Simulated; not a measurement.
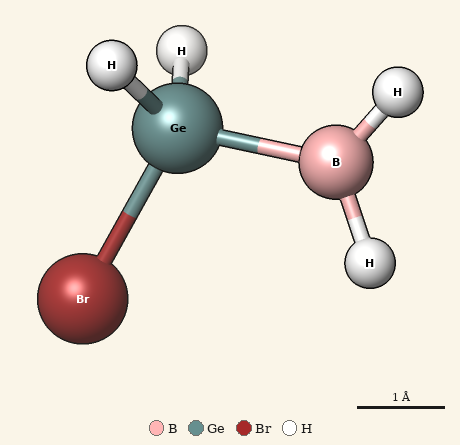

BGeH4Br, before the relaxation. A ball-and-stick model, seen at a tilt.

The run was meant to prepare an end point of a later path (hydrogen shift) calculation, from a guessed geometry; whether the relaxed structure still is that end point isn't judged here.

Computed with an electronic-structure code, RKS B3LYP/def2-SVP.

The input:
```yaml
crystal:
  periodic: [false, false, false]
  atoms:
    - { symbol: B, position_ang: [-0.9969, -0.1486, -0.6758] }
    - { symbol: Ge, position_ang: [0.6094, -0.1119, 0.4611] }
    - { symbol: Br, position_ang: [1.5649, 2.001, 0.3953] }
    - { symbol: H, position_ang: [-1.6187, -1.075, -0.7973] }
    - { symbol: H, position_ang: [-1.3657, 0.8742, -1.2713] }
    - { symbol: H, position_ang: [0.228, -0.4486, 1.9194] }
    - { symbol: H, position_ang: [1.6401, -1.1592, -0.0771] }
basis:
  gaussian: { orbitals: def2-SVP }
hamiltonian:
  xc: b3lyp
relax:
  f_tol: 0.02
  max_steps: 50
output:
  orbitals: {}
```

Command:
```bash
dft run input.yaml --threads 2 --pin off --max-ram 3072MiB --backend cpu --events-out ev --progress --plain --runs-dir out
```

What does the optimiser find from here?

Answer. After 3 geometry steps the energy has fallen by 0.217 eV. Largest force component: 2.7 eV/Å at the start, 0.018 eV/Å at the end. The largest move after the best rigid fit is that of Br3, 0.12 Å. Largest moves by element: Br 0.12 Å, H 0.11 Å, B 0.10 Å, Ge 0.01 Å. Among the contacts that change: B1–Ge2 1.968 → 2.068 Å, B1–H4 1.122 → 1.206 Å, B1–H5 1.240 → 1.202 Å, Ge2–Br3 2.320 → 2.350 Å. Among the angles between lasting bonds that change: B1–Ge2–H7 109.0° → 112.6°, Ge2–B1–H4 122.0° → 118.6°, Br3–Ge2–H6 109.1° → 106.0°.

Step by step:

```csv
step,"E − E(0), eV","largest force component, eV/Å"
0,0.0000,2.7262
1,-0.1902,0.7139
2,-0.2078,0.3135
3,-0.2174,0.0182
```

Final geometry:

```xyz
7

B    -1.0711   -0.1202   -0.7316
Ge    0.6182   -0.1135    0.4604
Br    1.6664    1.9897    0.4600
H    -1.6967   -1.1450   -0.8419
H    -1.4392    0.8668   -1.3098
H     0.2964   -0.4272    1.9383
H     1.6871   -1.1187   -0.0211
```

After the run, drawn alike:

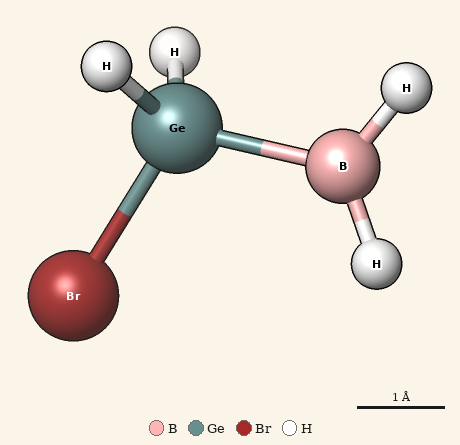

The B3LYP/def2-SVP relaxation behind this (7 atoms in its input) took 9.8 s of wall time on 2 threads of Arm Neoverse V2, with a peak memory of 0.23 GiB. The host was shared, and the program was a development build.
